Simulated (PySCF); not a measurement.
```xyz
9
charge 0, multiplicity 1
C     1.3721    0.2949   -0.0196
C     0.1164    0.3998    0.4064
C    -1.0096   -0.4242   -0.1294
F    -2.0325    0.3816   -0.5035
F    -0.6259   -1.1416   -1.2074
H     1.6403   -0.4124   -0.8086
H     2.1674    0.9132    0.4033
H    -0.1668    1.1026    1.1970
H    -1.4033   -1.1319    0.6249
```

What structure does this define?

The molecule is C₃H₄F₂. Its SMILES string is `C=CC(F)F`. It has no ring. Among its groups: alkene, C–F bond. The point group is C1. Coordination: 2 C trigonal planar; 1 C tetrahedral.

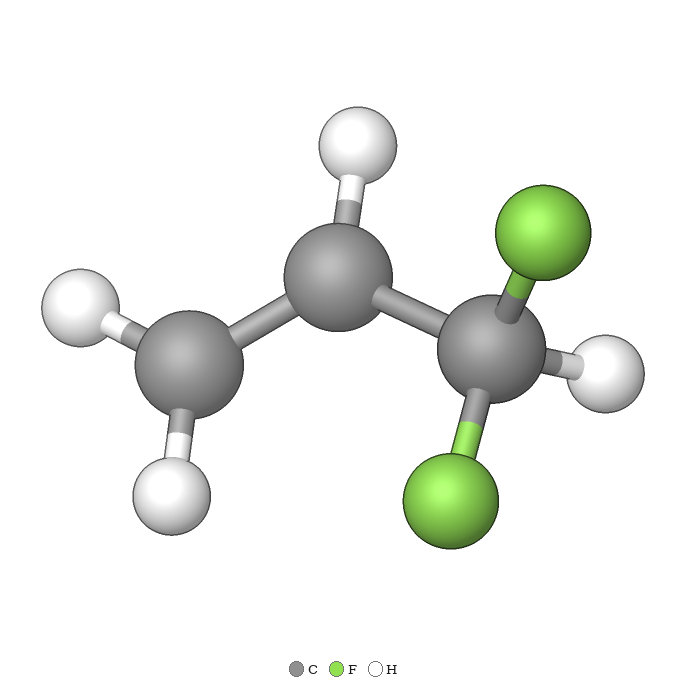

Source: calculation with PySCF.

Cost: the PBE0/pcSseg-0 NMR shielding run behind this (9 atoms in its input) needed 2.4 s of wall time on one thread of Arm Neoverse V2, with a peak memory of 0.43 GiB. The host was shared with other jobs, which can slow a run.
